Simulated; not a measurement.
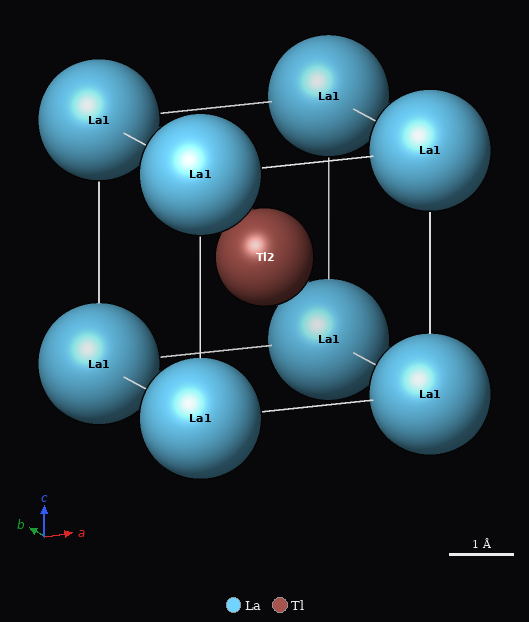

The structure as given in the input (spheres-only view of the cell of the calculation, seen slightly off an axis; atoms are numbered from 1 in the order of the input).

## Single-point calculation of LaTl

- system: LaTl (Pm-3m, 2 atoms in the cell)
- method: DFT PBE, spin-orbit coupling, plane waves, PAW

It belongs to a series of runs on one base structure; here: states of the whole zone by energy, transport at constant relaxation time. Figures and captions count atoms from 1; the log counts them from 0 in places.

### The input
```yaml
crystal:
  lattice:
    - [3.9359980666, 0.0, 0.0]
    - [0.0, 3.9359980666, 0.0]
    - [0.0, 0.0, 3.9359980666]
  atoms:
    - { symbol: La, position: [0.0, 0.0, 0.0] }
    - { symbol: Tl, position: [0.5, 0.5, 0.5] }
basis:
  ecutwfc: 420
  ecutrho_ratio: 4
kpoints:
  mp_grid: { grid: [6, 6, 6] }
hamiltonian:
  xc: pbe
scf:
  occupations: { method: gaussian, width: 0.05 }
output:
  forces: true
  stress: true
  eigenvalues: true
  populations: true
  hubbard: { sites: [{ species: La, l: f }] }
  states_by_energy: { minimum_broadening: 0.05 }
magnetization:
  noncollinear: true
  spin_orbit: true
```

Run on 4 threads of Arm Neoverse V1, 24 GiB of memory available, shared host.

Launch command:
```bash
dft run input.yaml --threads 4 --pin off --max-ram 9216MiB --backend cpu --events-out ev --progress --plain --runs-dir out
```

### Output
```
La: projections on atomic orbitals take those of the free atom [Kr 4d10] 4f0 5s2 5p6 5d1 6s2, of charge +0.00 (hamiltonian.pseudopotentials.projection_atoms); the dataset's partial waves leave at most 8.5e-6 of an orbital's norm unspanned inside its sphere
Engine: dft, aarch64-unknown-linux-gnu
Pseudopotentials: kind: paw_fr
Pseudopotential: La, paw_fr, valence charge 11, recommended cutoff 420 eV (normal), La.paw#standard-fr
Pseudopotential: Tl, paw_fr, valence charge 13, recommended cutoff 420 eV (normal), Tl.paw#standard-fr
Functional definition: PBE
  parameter kappa = 0.804
  parameter beta = 0.06672455060314922
  exchange = pbe_x(kappa = kappa, mu = beta*pi^2/3)
  correlation = pbe_c(beta = beta)
non-collinear run that drives no moment, with spin-orbit: no starting moment large enough to seed its density (crystal.atoms[].spin), no starting occupations that ask for one, no magnetisation constraint and no magnetic field, so the semilocal B_xc is pinned to zero
Crystal: 2 atoms, lattice volume = 60.977 Å³
Basis set: ecut = 420 eV, 1213 PW (Γ), exchange–correlation on 54×54×54 points (8 copies of the dense FFT grid, shifted against one another)
Bands: 32, of which v1, the nominal top of the filled ones, is band 24 counted from 1 (23 counted from 0)
Symmetry: 48 space group operations + 48 with time reversal
Magnetic group: BNS 221.93 (UNI 1595), of the structure as read, at distance tolerance 3.9e-5 Å
k-points: 20 of 216
Projection manifold: j_resolved (fully-relativistic pseudo-atomic orbitals)
Non-local potential: La, projectors of the file, l = 0: 3, l = 1: 4, l = 2: 4, l = 3: 6
Non-local potential: Tl, projectors of the file, l = 0: 2, l = 1: 4, l = 2: 4, l = 3: 2
PAW form: soft (Blöchl's): semilocal exchange-correlation on the pseudo side does not see the compensation charge
PAW one-centre angular grid: La, 590 points (default); XC on 64 Gauss nodes
PAW one-centre angular grid: Tl, 590 points (default); XC on 64 Gauss nodes
Initial density: superposition of atomic densities (chi_scale 0.1, normalization cell, long waves kept (reshape's long-wave potential 0.00 eV rms))
Initial wavefunctions: pseudopotential atomic-orbital guess
Functional: x = pbe(κ = 0.804, μ = 0.2195149727645171), c = pbe(β = 0.06672455060314922)
SCF iter   1: F=—  HF=-17736.813843 eV  |F-HF|=—  |Δ(HF+E_count)|=         —  Δρ=3.64e-2  dr2=1.48e0  dr2_m=0.00e0 (ungated)  ethr=3.10e-3  |M|=0.00e0 ∫|m|=0.00e0 μB  |m|>n=0.0e0 m-floor=0.0e0 τ_xc=0.0e0  β_m=0.30  ⟨swp⟩=4.5  Hψ=1587  notcnv=0
preconditioner: auto → Resta (q_TF=auto, 2.336 Å⁻¹)  ε∞=5.4  [insulator: Δε(μ)=0.089 eV  Ē_g=10.669 eV  σ=0.050 eV  W_gap=0.60  n_scr=18 (ndim 8)  ℏωp=22.3 eV  f_vac=0.000  D(μ)=1.53/eV (n_scr^D=6)  ε∞_Penn≈5.4]
spin=Noncollinear: Resta preconditioning applied to the charge; magnetization (m_x, m_y, m_z) channels mix plain (no charge-response kernel on spin).
SCF iter   2: F=—  HF=-17736.459548 eV  |F-HF|=—  |Δ(HF+E_count)|=   3.54e-1  Δρ=2.13e-2  dr2=4.82e-1  dr2_m=0.00e0 (ungated)  ethr=3.10e-3  |M|=0.00e0 ∫|m|=0.00e0 μB  |m|>n=0.0e0 m-floor=0.0e0 τ_xc=0.0e0  β_m=0.49  ⟨swp⟩=2.8  Hψ=613  notcnv=0
SCF iter   3: F=—  HF=-17736.308416 eV  |F-HF|=—  |Δ(HF+E_count)|=   1.51e-1  Δρ=6.03e-3  dr2=1.46e-2  dr2_m=0.00e0 (ungated)  ethr=2.01e-3  |M|=0.00e0 ∫|m|=0.00e0 μB  |m|>n=0.0e0 m-floor=0.0e0 τ_xc=0.0e0  β_m=0.75  ⟨swp⟩=3.0  Hψ=551  notcnv=0  defer=12
SCF iter   4: F=—  HF=-17736.309246 eV  |F-HF|=—  |Δ(HF+E_count)|=   8.30e-4  Δρ=1.19e-3  dr2=1.26e-3  dr2_m=0.00e0 (ungated)  ethr=6.08e-5  |M|=0.00e0 ∫|m|=0.00e0 μB  |m|>n=0.0e0 m-floor=0.0e0 τ_xc=0.0e0  β_m=0.87  ⟨swp⟩=3.0  Hψ=635  notcnv=0  defer=52
SCF iter   5: F=—  HF=-17736.308986 eV  |F-HF|=—  |Δ(HF+E_count)|=   2.60e-4  Δρ=2.97e-4  dr2=8.27e-5  dr2_m=0.00e0 (ungated)  ethr=5.25e-6  |M|=0.00e0 ∫|m|=0.00e0 μB  |m|>n=0.0e0 m-floor=0.0e0 τ_xc=0.0e0  β_m=0.94  ⟨swp⟩=2.3  Hψ=518  notcnv=0  defer=52
SCF iter   6: F=—  HF=-17736.308985 eV  |F-HF|=—  |Δ(HF+E_count)|=   1.11e-6  Δρ=5.14e-5  dr2=1.73e-6  dr2_m=0.00e0 (ungated)  ethr=3.45e-7  |M|=0.00e0 ∫|m|=0.00e0 μB  |m|>n=0.0e0 m-floor=0.0e0 τ_xc=0.0e0  β_m=0.92  ⟨swp⟩=2.0  Hψ=442  notcnv=0  defer=52
SCF iter   7: F=-17736.308985 eV  HF=-17736.308985 eV  |F-HF|=1.55e-8  |Δ(HF+E_count)|=   1.28e-7  Δρ=1.22e-5  dr2=6.34e-8  dr2_m=0.00e0 (ungated)  ethr=4.17e-10  |M|=0.00e0 ∫|m|=0.00e0 μB  |m|>n=0.0e0 m-floor=0.0e0 τ_xc=0.0e0  ⟨swp⟩=9.3  Hψ=1909  notcnv=0
SCF 1 converged in 7 iterations: F = -17736.308985 eV  dr2 = 6.34e-8
  greatest PAW one-centre occupation: 0.972 electrons in one spin orbital (limit 2), on the La atom at site 0 (counted from 0), in its partial waves of l = 0
NSCF: frozen V_eff on 8 k-points
SCF converged after 7 iterations
Magnetization: |M| = 0.0000 μB,  M = (+0.0000, +0.0000, +0.0000) μB
Absolute magnetization: 0.0000 μB (∫|m|)
  site 0: m = (+0.0000, +0.0000, +0.0000) μB, |m| = 0.0000 μB  (R = 1.41 Å)
  site 1: m = (+0.0000, +0.0000, +0.0000) μB, |m| = 0.0000 μB  (R = 1.41 Å)
Free energy (F): -17736.308985 eV
Harris-Foulkes:  -17736.308985 eV  (|F-HF|=1.55e-8)
Internal energy: -17736.305808 eV  (E = F + TS)
E sigma→0 (E₀):  -17736.307397 eV
Entropy (-TS):   -0.003177 eV (-1.588 meV/atom)
Fermi energy:    11.747040 eV
--- Per-component energies (eV) ---
  E_band       = -12.549121
  E_kinetic    = 528.210676
  E_local      = -1191.730347  (includes V_loc(G=0)·N_el)
  E_nonlocal   = 410.879379
  E_hartree    = 434.588653
  E_xc         = -369.896881
  E_vxc        = -290.103892  (∫ρ·V_xc dr)
  E_paw        = -15623.702623  (= ΣΔE_a)
  E_vpaw       = -338.984629  (= ΣTr[D̂ρ^β])
  E_aug_tail   = 0.000034  (compensation charges beyond the density's cutoff)
  E_ewald      = -1924.654700
  E_smearing   = -0.003177  (= −TS)
  E_closure    = -0.000000  (closes the sum)
  Σ components = -17736.308985   (vs F -17736.308985, Δ=0.00e0)
--- Forces (eV/Å), atoms counted from 1 ---
  atom   1  La     0.00000000     0.00000000    -0.00000000
  atom   2  Tl     0.00000000     0.00000000     0.00000000
  max |Σ_I F_I| component: 2.00e-29 eV/Å
--- Stress (GPa, compression-positive) ---
        1.723669       0.000000       0.000000
        0.000000       1.723669       0.000000
        0.000000       0.000000       1.723669
  P = ⅓ Tr σ = 1.7237 GPa (17.237 kbar)
--- Band table (eV; the first three rows and the last of 20) ---
  k-point 0: bands = ["-21.1917", "-21.1917", "-6.4388", "-6.4388", "-3.9576", "-3.9576", "-3.9576", "-3.9576", "-0.7261", "-0.7261", "-0.7261", "-0.7261", "1.3923", "1.3923", "1.3923", "1.3923", "1.5016", "1.5016", "3.8732", "3.8732", "11.5125", "11.5125", "11.5125", "11.5125", "12.8619", "12.8619", "13.1676", "13.1676", "13.1676", "13.1676", "13.3326", "13.3326"]
  k-point 1: bands = ["-21.1818", "-21.1818", "-6.4748", "-6.4748", "-4.0776", "-4.0776", "-3.9513", "-3.9513", "-0.7207", "-0.7207", "-0.6996", "-0.6996", "1.3997", "1.3997", "1.4282", "1.4282", "1.5061", "1.5061", "4.2330", "4.2330", "11.2468", "11.2468", "11.5608", "11.5608", "12.7128", "12.7128", "12.9953", "12.9953", "13.1218", "13.1218", "13.3359", "13.3359"]
  k-point 2: bands = ["-21.1618", "-21.1618", "-6.5548", "-6.5548", "-4.2861", "-4.2861", "-3.9390", "-3.9390", "-0.7098", "-0.7098", "-0.6498", "-0.6498", "1.4146", "1.4146", "1.5014", "1.5014", "1.5160", "1.5160", "5.1327", "5.1327", "9.7015", "9.7015", "11.6686", "11.6686", "12.3580", "12.3580", "12.8138", "12.8138", "13.1899", "13.1899", "13.2872", "13.2872"]
  k-point 19: bands = ["-21.0784", "-21.0784", "-6.7564", "-6.7564", "-4.4466", "-4.4466", "-4.4466", "-4.4466", "-0.5736", "-0.5736", "-0.5736", "-0.5736", "1.4617", "1.4617", "1.6386", "1.6386", "1.6386", "1.6386", "7.1966", "7.1966", "8.8894", "8.8894", "9.5518", "9.5518", "9.5518", "9.5518", "13.3572", "13.3572", "13.3572", "13.3572", "13.5457", "13.5457"]
--- Löwdin populations: 2 sites ---
  site symbol       q [e]
     0     La     10.6156
     1     Tl     13.3570
  spilling = 0.001140 (of n_electrons = 24.000000)
--- Occupation matrices: 1 shell (Löwdin-built; ε = 2.00e-2, provisional) ---
  La0 f_4F: site group Oh (m-3m)
  La0 f_4F spinor Tr n = 0.1645  λ = 0.004 0.004 0.004 0.004 0.006 0.006 0.013 0.013 0.018 0.018 0.018 0.018 0.020 0.020  [14× z3 0.14 (T1u 0.43) G3/2u(0.57)]
  Tr n, λ and their labels are of the run-group-symmetrised matrices; stabiliser: 96 of 96 elements of G0×{1,Θ} (closed), max defect 9.9e-17 at τ = 4.2e-3
```

### File populations.tsv
```
# site	symbol	l	j	q
# orbitals = lowdin
# n_electrons = 24.000000
# spilling = 0.001140
# projection_atom_La: [Kr 4d10] 4f0 5s2 5p6 5d1 6s2
0	La	0_5S	0.5	1.889326
0	La	0_6S	0.5	0.404991
0	La	1_5P	0.5	1.977328
0	La	1_5P	1.5	3.947433
0	La	2_5D	1.5	0.896370
0	La	2_5D	2.5	1.335719
0	La	3_4F	2.5	0.062187
0	La	3_4F	3.5	0.102291
1	Tl	0_6S	0.5	1.368962
1	Tl	1_6P	0.5	0.831619
1	Tl	1_6P	1.5	1.224802
1	Tl	2_5D	1.5	3.978509
1	Tl	2_5D	2.5	5.953104
```

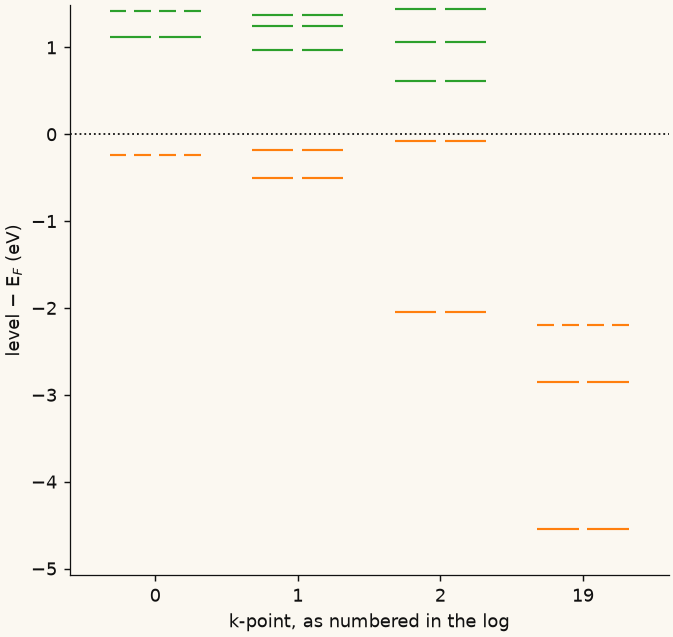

Kohn–Sham levels near the Fermi level (dotted) at the few k-points that the log prints; levels within 0.02 eV of each other stand side by side. The system is metallic on the full mesh.

### Results in brief

```tsv
quantity	value
outcome	converged
space group (tolerance 0.01 Å)	Pm-3m (221)
electrons treated	24
free energy	−17736.3090 eV
Fermi energy	11.747 eV
gap on the k-point mesh	none (metallic)
net moment of the cell	0.00 μB
integrated absolute moment	0.00 μB
pressure	1.72 GPa
largest force (length of the vector)	under 0.001 eV/Å
wall time	70 s (CPU time 4.5 min)
peak memory	1.1 GiB
```
